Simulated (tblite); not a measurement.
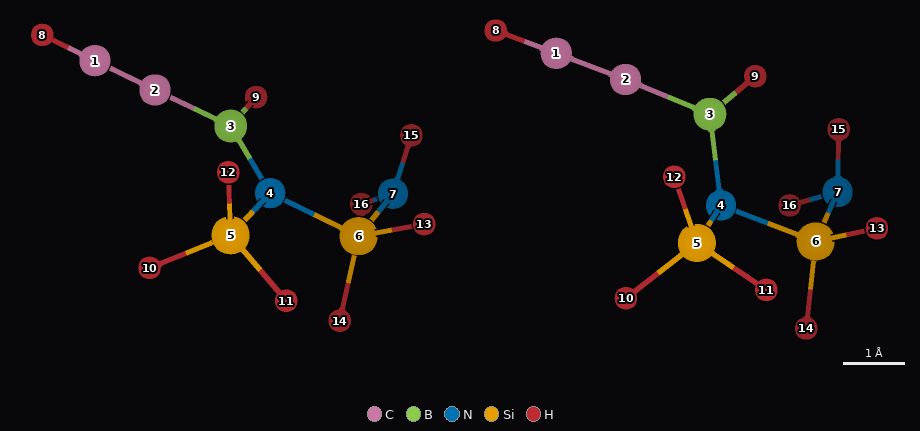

Two geometries of C2H9BN2Si2, drawn at one scale. One is the start of a relaxation, the other its converged end. Style: ball-and-stick. Shown from a free direction.

These are results of GFN2-xTB geometry optimisation, gas phase (tblite), not measurements. 

Which one is relaxed?

Answer. The left one is the relaxed one. After 135 geometry steps the energy has fallen by 0.910 eV. H9 moves most after the best rigid fit: 1.01 Å. By element the largest moves are H 1.01 Å, B 0.53 Å, C 0.34 Å, N 0.30 Å, Si 0.16 Å. Some distances before and after: B3–N4 1.513 → 1.411 Å, Si6–N7 1.777 → 1.719 Å, N4–Si5 1.807 → 1.757 Å, N7–H16 1.053 → 1.007 Å. Bond angles that change, for instance: Si6–N7–H16 107.3° → 118.4°, B3–N4–Si5 110.2° → 119.4°, Si6–N7–H15 109.9° → 118.2°. The run took 1.6 s on 1 thread of Arm Neoverse N1, on a shared host.
